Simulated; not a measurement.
# Sb monolayer: optical mode 1 Eg to Bg single part against strain, fitted and tested on a withheld row

System: Sb monolayer, 2 Sb in the cell. From the study “Sb monolayer: modes against uniaxial strain along a, the zigzag direction, with the width clamped”.

Method: DFT PBE, scalar-relativistic, plane waves, PAW; PAW set soft_1. Settings shared by all rows: cutoff 420 eV, 9×9×1 k-mesh. The width is clamped, so the contraction across the strain that a free sheet shows is left out. These are harmonic frequencies at zero temperature: anharmonic shifts, linewidths and thermal expansion are left out. Spin-orbit coupling is left out, which can matter for the heavy elements here. The starting cell was built on a prototype and not taken from a measurement. Only the zone centre was solved, so an instability at another wavevector cannot show here. In a sheet the LO-TO splitting vanishes at the zone centre, so no such term is missing here.

Optical modes are counted from below at rest and tracked from member to member by their patterns, and modes that stay within 0.3 cm⁻¹ of each other stand once; the cell is clamped and the atoms are relaxed.

Computed values, one withheld:

```csv
strain (%),optical mode 1 Eg to Bg single part (cm⁻¹)
-3,?
-2,161.18
-1,160.12
0,158.94
1,157.67
2,156.29
3,154.78
4,153.17
5,151.46
```

Q: Fit the rows given and predict the optical mode 1 Eg to Bg single part at strain = -3 %.

**Law.** A mode that keeps its pattern shifts smoothly with strain, linearly at first; a cubic holds the slope and its change. In symbols, ω = c0 + c1 x + c2 x² + c3 x³, x in %, with optical mode 1 Eg to Bg single part in cm⁻¹.

**Fit.** Least squares on 8 rows gives c0 = 158.948, c1 = -1.2244, c2 = -0.054361 and c3 = -7.5758e-5.

```csv
strain (%),computed,fit,computed − fit
-2,161.18,161.180,0.000
-1,160.12,160.118,0.002
0,158.94,158.948,-0.008
1,157.67,157.669,0.001
2,156.29,156.281,0.009
3,154.78,154.784,-0.004
4,153.17,153.176,-0.006
5,151.46,151.458,0.002
```

At zero strain the mode shifts by -1.22 cm⁻¹, or -0.77 %, for each percent of strain.

**Prediction.** At strain = -3 % the law predicts 162.134 cm⁻¹. The computed value is 162.11 cm⁻¹, 0.024 below the prediction (under 0.1 % of it). The row lies beyond the fitted rows, so this is an extrapolation. The miss is 4.8 times the rms residual of the fit, 0.005.

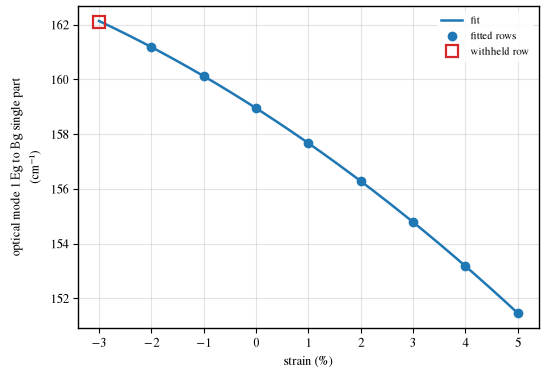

The rows, the fitted law and the withheld row.

Measured cost of this study's runs, whether or not they are used above (PBE, Sb, 2 atoms, k-mesh 9×9×1, cutoff 420 eV), all on 4 threads of Arm Neoverse V1, shared host:

| run | runs | wall time |
| --- | --- | --- |
| cell relaxation | 2 | 7.7 to 8.2 s each |
| DFPT phonons | 9 | 27 to 36 s each |
| relaxation of atoms | 8 | 11 to 14 s each |

[Logs are printed without paths, hosts, clocks, repeated set-up lines and the standing remarks that a program may print on its own settings, such as how far it seeks lower states.]

[Hosts, paths, dates, database ids (printed as entryN), source tags and the programs' standing remarks are cut or masked in the printed files.]
